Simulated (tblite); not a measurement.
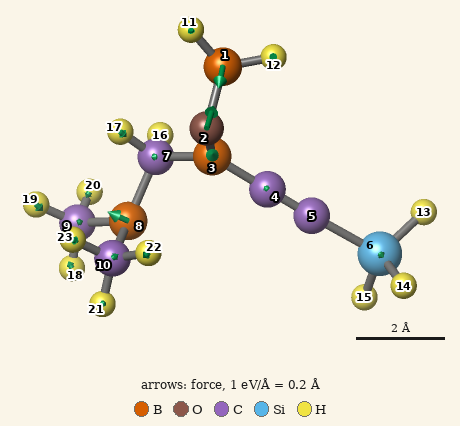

Starting geometry of C$_{5}$H$_{13}$B$_{3}$OSi with the computed forces as green arrows. A ball-and-stick model, seen at a tilt.

The calculation used GFN2-xTB geometry optimisation, gas phase in tblite. 

Is this structure relaxed? If not, where do the atoms go?

Answer. It isn't relaxed: the largest force vector, on O2, is 4.25 eV/Å. The final displacements have little in common with the starting forces (cosine between the two patterns 0.20). The largest moves after the best rigid fit, 3.11 Å, are those of H19 and H21. Largest moves by element: H 3.11 Å, C 1.70 Å, B 1.06 Å, Si 0.58 Å, O 0.57 Å. Near-neighbour distances that change, for instance: B1–O2 1.474 → 1.294 Å, O2–B3 1.476 → 1.307 Å, B3–C7 1.563 → 1.609 Å, C7–H17 1.131 → 1.090 Å. Bond angles that change, for instance: B1–O2–B3 104.0° → 177.9°, B8–C7–H17 103.6° → 112.2°, C9–B8–C10 113.4° → 120.8°. Among other motions, groups turn about B3–C7 by about 25°. Over 282 geometry steps the energy falls by 53.8 kcal/mol.

The GFN2-xTB geometry optimisation behind this (23 atoms in its input) took 2.9 s of wall time on one thread of Arm Neoverse V1, with a peak memory of 0.18 GiB. The host was shared with other jobs, which can slow a run.
